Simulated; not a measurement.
## Electronic structure of CH$_{2}$AlClF (charge +1) in real space

Input

```
crystal:
  periodic: [false, false, false]
  atoms:
    - {symbol: C, position_ang: [-2.585574, -0.758067, 1.491936]}
    - {symbol: Al, position_ang: [-1.445282, -2.278995, 1.339036]}
    - {symbol: Cl, position_ang: [-0.128422, -3.811830, 1.396503]}
    - {symbol: F, position_ang: [-2.768083, -1.766319, 0.207882]}
    - {symbol: H, position_ang: [-3.556988, -0.783234, 2.003172]}
    - {symbol: H, position_ang: [-2.350606, 0.217451, 1.046072]}
basis:
  gaussian: {orbitals: def2-TZVPD}
total_charge: 1
hamiltonian: {xc: pbe0}
output: {forces: true, orbitals: {seedname: orbitals}}
```

Run with:

```sh
dft run input.yaml --threads 1 --pin off --max-ram 2610MiB --events-out events.jsonl --progress --plain --runs-dir runs
```

Geometry: B3LYP-D3(BJ)/def2-SVP.

Level of theory: isolated molecule in a Gaussian basis; Kohn-Sham density functional theory, functional PBE0.

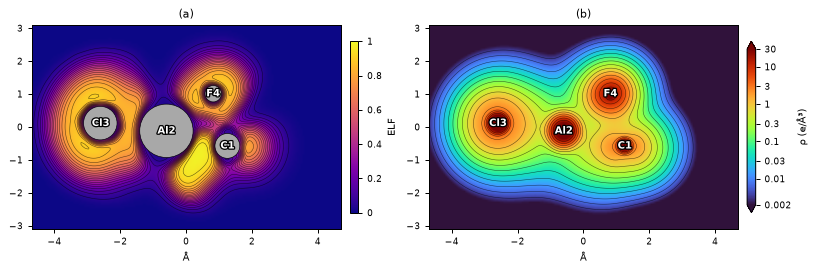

Figure 1. (a) electron localisation function; (b) total electron density on the plane of atoms C1, Al2 and F4. Grey discs cover the atomic cores in the ELF map.

### What does the map show?

The plane passes through C, Al, Cl and F nuclei.
Al–F (1.81 Å): the density is about 0.61 e/Å³ at the midpoint; the ELF peaks at about 0.85 in the valence shell of F, 0.5 Å from its nucleus, and is about 0.35 at the midpoint.
C–Al (1.91 Å): the density is about 0.72 e/Å³ at the midpoint; the ELF peaks at about 0.90 in the valence shell of C, 0.7 Å from its nucleus, and is about 0.75 at the midpoint.
Al–Cl (2.02 Å): ρ is about 0.85 e/Å³ halfway; the ELF peaks at about 0.85 in the valence shell of Cl, 0.9 Å from its nucleus, and is about 0.75 at the midpoint.
The ELF also peaks beside Cl3 and F4, away from the bonds: lone-pair regions.

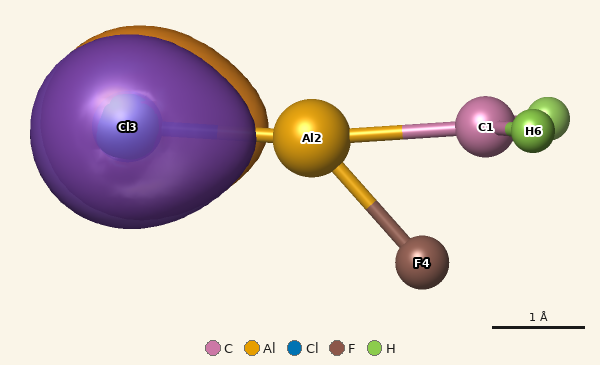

Figure 2. The HOMO−1 at ±0.15 Å⁻³ᐟ² (orange and purple are the two phases), seen at a tilt.

### Describe this orbital and give its energy.

By Hirshfeld shares it lies mainly on Cl3 (about 90 %); largely a lone pair of Cl3. Its energy is −15.28 eV.

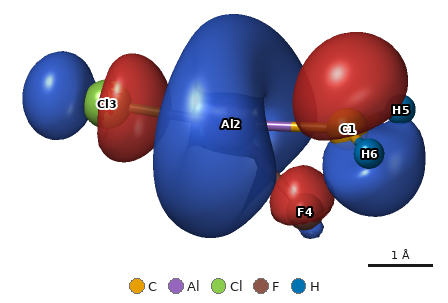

Figure 3. One frontier orbital at ±0.1 Å⁻³ᐟ² (red and blue are the two phases), seen at an oblique angle.

### Which orbital is it: HOMO or LUMO?

The LUMO, at −7.54 eV. By Hirshfeld shares it lies mainly on Al2 (about 50 %), C1 (about 25 %), Cl3 (about 15 %) and F4 (about 5 %).

The run behind this (6 atoms in its input) needed 4.2 s (wall time) on one thread of Intel Xeon 6975P-C (Granite Rapids). The host was shared, so the time is rough. The program was a development build.
